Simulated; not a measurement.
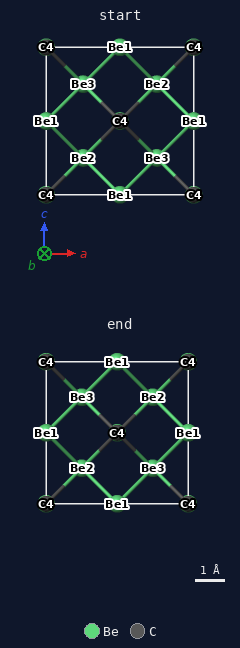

The structure of solid Be3C (built on the BiF3 (D0_3)_225 type) (coarse preliminary run) before (top) and after (bottom) a relaxation, at one scale.

A ball-and-stick model of the conventional cell (4 times the calculation's cell), seen along the b axis. Lengths and directions refer to the drawn axes.

Case: BiF3 (D0_3) type (Fm-3m, No. 225).

The calculation used DFT PBE, scalar-relativistic, plane waves, PAW.

The input:
```yaml
crystal:
  lattice:
    - [0.0, 2.5872226272, 2.5872226272]
    - [2.5872226272, 0.0, 2.5872226272]
    - [2.5872226272, 2.5872226272, 0.0]
  atoms:
    - { symbol: Be, position: [0.5, 0.5, 0.5] }
    - { symbol: Be, position: [0.25, 0.25, 0.25] }
    - { symbol: Be, position: [0.75, 0.75, 0.75] }
    - { symbol: C, position: [0.0, 0.0, 0.0] }
basis:
  ecutwfc: 420
kpoints:
  mp_grid: { grid: [6, 6, 6] }
hamiltonian:
  xc: pbe
scf:
  occupations: { method: gaussian, width: 0.1 }
  lower_state_search: "off"
output:
  forces: true
  stress: true
  eigenvalues: true
relax:
  adjacent_minimum: "off"
  f_tol: 0.04
  max_steps: 70
  cell: { stress_tol: 0.4 }
```

Run as
```bash
dft run input.yaml --threads 1 --pin off --max-ram 2560MiB --backend cpu --events-out ev --progress --plain --runs-dir out
```

Q: Summarise the run.

A: Over 3 accepted moves (4 points after the start) the energy falls by 0.129 eV per cell of the calculation. All forces vanish by symmetry, so only the cell relaxes. Pressure: −10.29 GPa at the start and −0.18 GPa at the end. At 1 point the geometry stayed and the basis and grid were re-selected for the new cell (energy shift of 2.1 meV per cell of the calculation at most each time). No atom moves by more than 0.005 Å relative to the cell. Cell: a = b = c 5.174 → 4.982 Å (−3.7 %). Volume −10.7 %. Some distances before and after: Be2–C4 2.241 → 2.157 Å, Be1–Be2 2.241 → 2.157 Å. The space group stays Fm-3m (No. 225).

The PBE cell relaxation behind this (4 atoms in its input) needed 1.6 s on one thread of Intel Xeon 6975P-C (Granite Rapids), with a peak memory of 0.29 GiB. The host was shared, and the program was a development build.
